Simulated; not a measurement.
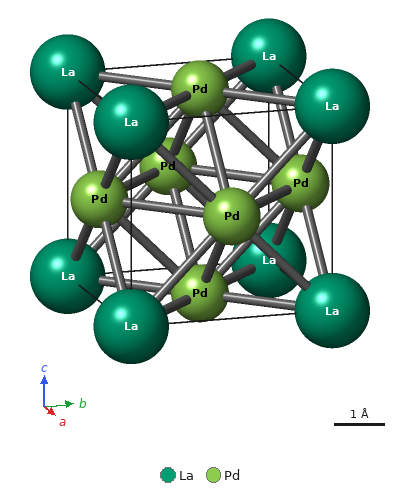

**Figure 1.** The structure as given in the input (ball-and-stick view of the cell of the calculation, seen slightly off an axis). An atom can appear more than once, as a periodic image.

## Single-point calculation, with input and output: LaPd₃

System: LaPd₃ (Pm-3m, 4 atoms in the cell).
Method: DFT PBE, scalar-relativistic, plane waves, PAW, no spin polarisation.

The structure was built on a prototype by a generator; it need not be a known phase.

Input
```yaml
crystal:
  lattice:
    - [4.24204549, 0.0, 0.0]
    - [0.0, 4.24204549, 0.0]
    - [0.0, 0.0, 4.24204549]
  atoms:
    - { symbol: La, position: [0.0, 0.0, 0.0] }
    - { symbol: Pd, position: [0.0, 0.5, 0.5] }
    - { symbol: Pd, position: [0.5, 0.5, 0.0] }
    - { symbol: Pd, position: [0.5, 0.0, 0.5] }
basis:
  ecutwfc: 420
kpoints:
  mp_grid: { grid: [4, 4, 4] }
hamiltonian:
  xc: pbe
scf:
  occupations: { method: gaussian, width: 0.1 }
output:
  forces: true
  stress: true
  eigenvalues: true
```

Hardware: 8 threads of Arm Neoverse V2, 24 GiB of memory available, shared host.

Launched with:
```bash
dft run input.yaml --threads 8 --pin off --max-ram 14336MiB --backend cpu --events-out ev --progress --plain --runs-dir out
```

Log
```
Engine: dft, aarch64-unknown-linux-gnu
Pseudopotentials: kind: paw
Pseudopotential: La, paw, valence charge 11, recommended cutoff 420 eV (normal), La.paw
Pseudopotential: Pd, paw, valence charge 18, recommended cutoff 420 eV (normal), Pd.paw
Functional definition: PBE
  parameter kappa = 0.804
  parameter beta = 0.06672455060314922
  exchange = pbe_x(kappa = kappa, mu = beta*pi^2/3)
  correlation = pbe_c(beta = beta)
Crystal: 4 atoms, lattice volume = 76.335 Å³
Basis set: ecut = 420 eV, 1503 PW (Γ), exchange–correlation on 60×60×60 points (8 copies of the dense FFT grid, shifted against one another)
Bands: 39, of which v1, the nominal top of the filled ones, is band 33 counted from 1 (32 counted from 0)
Symmetry: 48 space group operations
Space group: Pm-3m (ITA 221), of the structure as read, at distance tolerance 4.2e-5 Å
k-points: 10 of 64
Non-local potential: La, projectors of the file, l = 0: 3, l = 1: 2, l = 2: 2, l = 3: 3
Non-local potential: Pd, projectors of the file, l = 0: 2, l = 1: 2, l = 2: 2, l = 3: 1
PAW form: soft (Blöchl's): semilocal exchange-correlation on the pseudo side does not see the compensation charge
PAW one-centre angular grid: La, 590 points (default); XC on 64 Gauss nodes
PAW one-centre angular grid: Pd, 590 points (default); XC on 64 Gauss nodes
Initial density: superposition of atomic densities (neutral atoms: chi_scale 0, normalization atom), corrected by the library's trained network
Initial wavefunctions: pseudopotential atomic-orbital guess
Functional: x = pbe(κ = 0.804, μ = 0.2195149727645171), c = pbe(β = 0.06672455060314922)
SCF iter   1: F=—  HF=-27171.812101 eV  |F-HF|=—  |Δ(HF+E_count)|=         —  Δρ=1.91e-3  dr2=3.19e-3  ethr=1.77e-3  ⟨swp⟩=4.3  Hψ=1323  notcnv=0
preconditioner: auto → Resta (q_TF=auto, 2.656 Å⁻¹)  ε∞=15.6  [insulator: Δε(μ)=0.429 eV  Ē_g=6.941 eV  σ=0.100 eV  W_gap=0.76  n_scr=26 (ndim 8)  ℏωp=26.5 eV  f_vac=0.000  D(μ)=1.75/eV (n_scr^D=6)  ε∞_Penn≈15.6]
SCF iter   2: F=—  HF=-27171.811749 eV  |F-HF|=—  |Δ(HF+E_count)|=   3.52e-4  Δρ=1.17e-3  dr2=1.57e-3  ethr=4.91e-6  ⟨swp⟩=2.9  Hψ=693  notcnv=0
SCF iter   3: F=—  HF=-27171.811540 eV  |F-HF|=—  |Δ(HF+E_count)|=   2.10e-4  Δρ=2.52e-4  dr2=3.21e-5  ethr=2.41e-6  ⟨swp⟩=2.0  Hψ=532  notcnv=0
automatic band count: iteration 3 solves 38 bands in place of 39: the levels show a gap, and the empty bands left out lie too high to hold charge; the band table lists the bands solved (type scf.n_extra_bands for more)
SCF iter   4: F=—  HF=-27171.811641 eV  |F-HF|=—  |Δ(HF+E_count)|=   1.01e-4  Δρ=7.13e-5  dr2=4.41e-6  ethr=4.94e-8  ⟨swp⟩=2.2  Hψ=635  notcnv=0
SCF iter   5: F=—  HF=-27171.811641 eV  |F-HF|=—  |Δ(HF+E_count)|=   9.92e-8  Δρ=1.56e-5  dr2=1.29e-7  ethr=6.79e-9  ⟨swp⟩=2.1  Hψ=591  notcnv=0
SCF iter   6: F=-27171.811641 eV  HF=-27171.811641 eV  |F-HF|=1.33e-8  |Δ(HF+E_count)|=   3.74e-8  Δρ=6.10e-6  dr2=2.34e-8  ethr=1.54e-10  ⟨swp⟩=7.4  Hψ=1632  notcnv=0
SCF 1 converged in 6 iterations: F = -27171.811641 eV  dr2 = 2.34e-8
  greatest PAW one-centre occupation: 0.999 electrons in one spin orbital (limit 2), on the Pd atom at site 3 (counted from 0), in its partial waves of l = 0
```

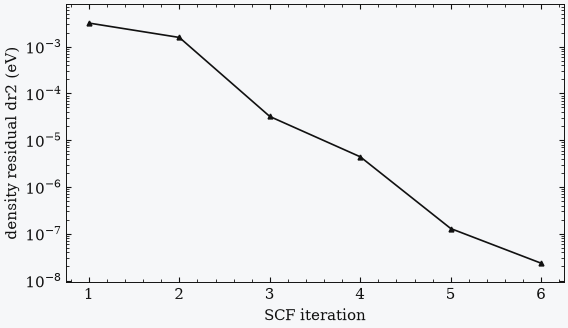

**Figure 2.** Convergence of the self-consistent field: density residual dr2 against the SCF iteration. The residual falls at every step.

```
SCF converged after 6 iterations
Free energy (F): -27171.811641 eV
Harris-Foulkes:  -27171.811641 eV  (|F-HF|=1.33e-8)
Internal energy: -27171.802884 eV  (E = F + TS)
E sigma→0 (E₀):  -27171.807263 eV
Entropy (-TS):   -0.008756 eV (-2.189 meV/atom)
Fermi energy:    16.939402 eV
--- Per-component energies (eV) ---
  E_band       = -553.003019
  E_kinetic    = 1741.213740
  E_local      = -6767.135328  (includes V_loc(G=0)·N_el)
  E_nonlocal   = 748.172886
  E_hartree    = 2783.191742
  E_xc         = -646.990211
  E_vxc        = -784.458081  (∫ρ·V_xc dr)
  E_paw        = -16670.228924  (= ΣΔE_a)
  E_vpaw       = -1057.194260  (= ΣTr[D̂ρ^β])
  E_aug_tail   = 0.000644  (compensation charges beyond the density's cutoff)
  E_ewald      = -8360.027433
  E_smearing   = -0.008756  (= −TS)
  E_closure    = 0.000000  (closes the sum)
  Σ components = -27171.811641   (vs F -27171.811641, Δ=0.00e0)
--- Forces (eV/Å), atoms counted from 1 ---
  atom   1  La    -0.00000000     0.00000000     0.00000000
  atom   2  Pd     0.00000000     0.00000000    -0.00000000
  atom   3  Pd     0.00000000    -0.00000000     0.00000000
  atom   4  Pd     0.00000000    -0.00000000     0.00000000
  max |Σ_I F_I| component: 2.41e-28 eV/Å
--- Stress (GPa, compression-positive) ---
       -0.285280       0.000000       0.000000
        0.000000      -0.285280       0.000000
        0.000000       0.000000      -0.285280
  P = ⅓ Tr σ = -0.2853 GPa (-2.853 kbar)
--- Band table (eV; the first three rows and the last of 10) ---
  k-point 0: bands = ["-67.2872", "-67.2709", "-67.2709", "-33.1001", "-33.1001", "-33.1001", "-33.0681", "-33.0681", "-33.0681", "-32.9029", "-32.9029", "-32.9029", "-15.0767", "1.1569", "1.1569", "1.1569", "11.2338", "12.0201", "12.0201", "12.5566", "12.5566", "12.5566", "12.7624", "14.3031", "14.3031", "14.3031", "15.4189", "15.4189", "15.8106", "16.2336", "16.2336", "16.2336", "19.1942", "19.1942", "19.1942", "19.4915", "19.4915", "19.4915"]
  k-point 1: bands = ["-67.2851", "-67.2729", "-67.2709", "-33.0940", "-33.0940", "-33.0932", "-33.0706", "-33.0706", "-33.0686", "-32.9112", "-32.9066", "-32.9066", "-15.0626", "0.9274", "1.1353", "1.1353", "11.9408", "12.4432", "12.5304", "12.7646", "12.9770", "12.9770", "13.1144", "14.0258", "14.5084", "14.5084", "15.1675", "15.3359", "15.4458", "15.4458", "15.5401", "16.2345", "17.3768", "19.1285", "19.1285", "19.3720", "19.5979", "19.5979"]
  k-point 2: bands = ["-67.2817", "-67.2763", "-67.2708", "-33.0855", "-33.0847", "-33.0847", "-33.0761", "-33.0761", "-33.0691", "-32.9201", "-32.9103", "-32.9103", "-15.0483", "0.7141", "1.1140", "1.1140", "12.9504", "13.0869", "13.1585", "13.3011", "13.3161", "13.5644", "14.0471", "14.0471", "14.0541", "14.0541", "14.7781", "14.8412", "14.8412", "15.2055", "15.3710", "15.4993", "16.2353", "18.6159", "18.6159", "19.1552", "19.5911", "19.7259"]
  k-point 9: bands = ["-67.2763", "-67.2763", "-67.2763", "-33.1237", "-33.1237", "-33.1237", "-33.0300", "-33.0300", "-33.0300", "-33.0098", "-32.8748", "-32.8748", "-15.0275", "0.9266", "0.9266", "0.9266", "12.2366", "12.2366", "12.2366", "13.0438", "13.8873", "13.8873", "13.8873", "14.4483", "14.4483", "14.4483", "14.5334", "14.5334", "15.9497", "15.9497", "15.9497", "16.9884", "18.7661", "18.7661", "18.7661", "19.1485", "19.1485", "19.1485"]
```

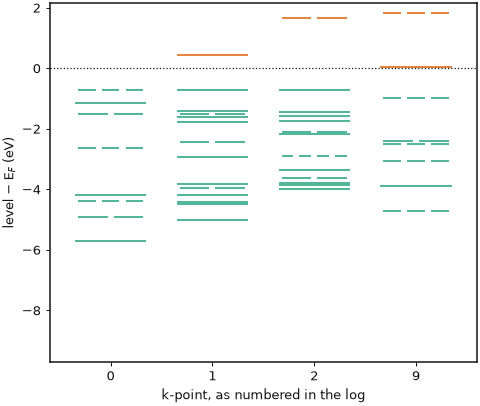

**Figure 3.** Kohn–Sham levels near the Fermi level (dotted) at the few k-points that the log prints; levels within 0.02 eV of each other stand side by side. The system is metallic on the full mesh.

Key numbers

- outcome: converged
- space group (tolerance 0.01 Å): Pm-3m (221)
- electrons treated: 65
- free energy: −27171.8116 eV
- Fermi energy: 16.939 eV
- gap on the k-point mesh: none (metallic)
- pressure: −0.29 GPa
- largest force (length of the vector): under 0.001 eV/Å
- peak memory: 0.42 GiB

Cost: the PBE single point behind this (4 atoms in its input) took 0.36 s of wall time on 8 threads of Arm Neoverse V2. The machine was shared, so the time is rough. The program was a development build.
